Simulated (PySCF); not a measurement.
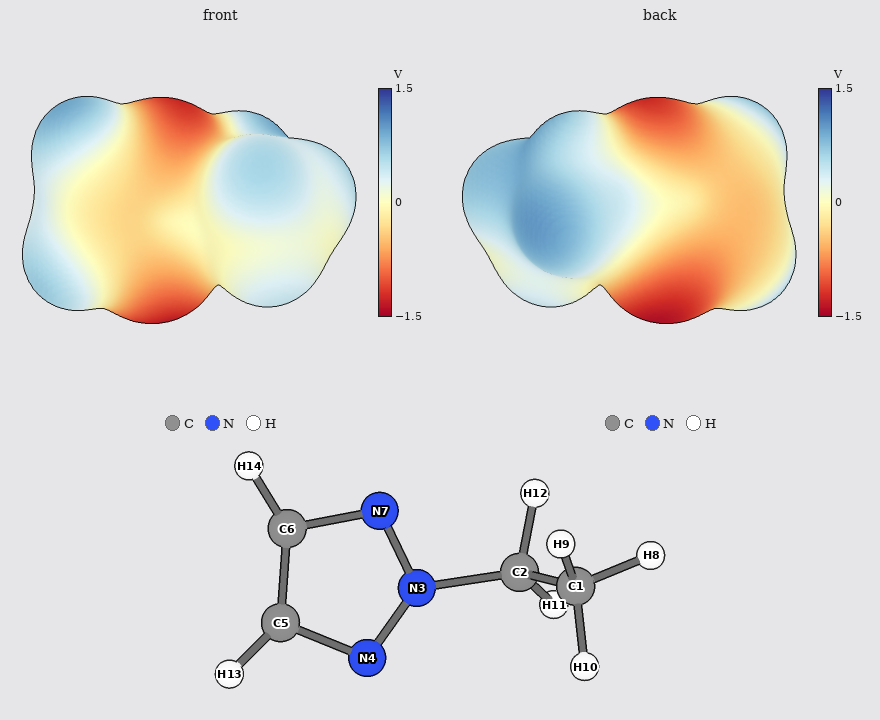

*C4H7N3 (SMILES CCn1nccn1). The electrostatic potential painted on the density surface at 0.001 e/bohr³, seen from the front and from behind; red is negative and blue positive. The bare structure is drawn below in the same view.*

Geometry: GFN2-xTB, normal-mode sample at 1000 K.

Theory: PBE0/def2-SVPD, SCF density, gas phase in PySCF 2.14.0.

```xyz
14

C    -1.9325    0.3368    0.5253
C    -1.1976   -0.3835   -0.5381
N     0.2842   -0.1019   -0.4135
N     1.0088    0.8228   -0.7697
C     2.2547    0.4687   -0.2985
C     2.1517   -0.6723    0.4324
N     0.8181   -0.9632    0.3622
H    -3.0228   -0.1665    0.4512
H    -1.6761    0.2133    1.7038
H    -2.0299    1.5104    0.3321
H    -1.7313   -0.3778   -1.6366
H    -1.4363   -1.4511   -0.1669
H     3.0125    1.2746   -0.2802
H     2.7075   -1.3311    1.1536
```

Describe the electrostatic potential map.

The most negative region (about −1.4 V) lies over N4, the most positive (about +1.0 V) over H11. N4 is a likely acceptor of a hydrogen bond.

How polar is the molecule by this calculation?

Its dipole moment is 1.32 D.

Time and hardware: the TDDFT PBE0/def2-SVPD run behind this (14 atoms in its input) took 80 s (wall time) on one thread (processor not recorded).
